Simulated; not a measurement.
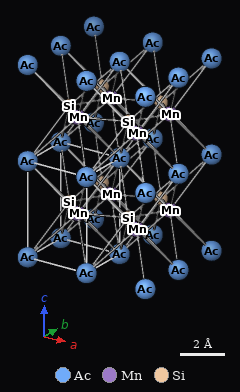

Starting structure of solid AcMnSi (built on the BaPtSb type) (coarse preliminary run). Style: ball-and-stick. Shown: the cell of the calculation, repeated 2 × 2 × 2 with one cell outlined, slightly off an axis.

Case: volume 24.019 Å^3/atom.

Theory: DFT PBEsol, scalar-relativistic, plane waves, PAW.

Input file:
```yaml
crystal:
  lattice:
    - [4.283608213, 0.0, 0.0]
    - [-2.1418041065, 3.7097135324, 0.0]
    - [0.0, 0.0, 4.5345223526]
  atoms:
    - { symbol: Ac, position: [0.0, 0.0, 0.0] }
    - { symbol: Mn, position: [0.6666666667, 0.3333333333, 0.5], spin: 3.71 }
    - { symbol: Si, position: [0.3333333333, 0.6666666667, 0.5] }
basis:
  ecutwfc: 600
  ecutrho_ratio: 5
kpoints:
  mp_grid: { grid: [6, 6, 4] }
hamiltonian:
  xc: pbesol
scf:
  occupations: { method: gaussian, width: 0.05 }
output:
  forces: true
  stress: true
  eigenvalues: true
  populations: true
magnetization:
  spin_polarized: true
relax:
  f_tol: 0.04
  max_steps: 40
  cell: { stress_tol: 0.4, fix: [volume] }
```

Command:
```bash
dft run input.yaml --threads 4 --pin off --max-ram 4096MiB --backend cpu --events-out ev --progress --plain --runs-dir out
```

Question: What does the optimiser find from here?

Answer: No atom moves by more than 0.005 Å relative to the cell. The drawn cell changes at constant volume: a = b 4.284 → 4.299 Å (+0.4 %), c 4.535 → 4.502 Å (−0.7 %). Among the contacts that change: Mn2–Si3 2.473 → 2.482 Å, Ac1–Mn2 3.355 → 3.351 Å, Ac1–Si3 3.355 → 3.351 Å. The space group stays P-6m2 (No. 187). The energy falls by 0.7 meV per atom in 1 accepted move (2 points after the start). All forces vanish by symmetry, so only the cell relaxes. The pressure goes from −0.79 to −0.91 GPa. At 1 point the geometry stayed and the basis and grid were re-selected for the new cell (energy shift of less than 0.05 meV per atom at most each time). The run took roughly 110 core-seconds on a shared host.

Step by step:

```csv
step,"E − E(0), meV/atom","pressure, GPa",note
0,0.00,-0.79,
1,-0.67,-0.91,
2,-0.67,-0.91,"same geometry, new basis"
```

The structure at the end:

```xyz
3
Lattice="4.2993 0.0000 0.0000 -2.1496 3.7233 0.0000 0.0000 0.0000 4.5015" Properties=species:S:1:pos:R:3 pbc="T T T"
Ac   -2.1496    3.7233    4.5015
Mn    2.1496    1.2411    2.2508
Si    0.0000    2.4822    2.2508
```
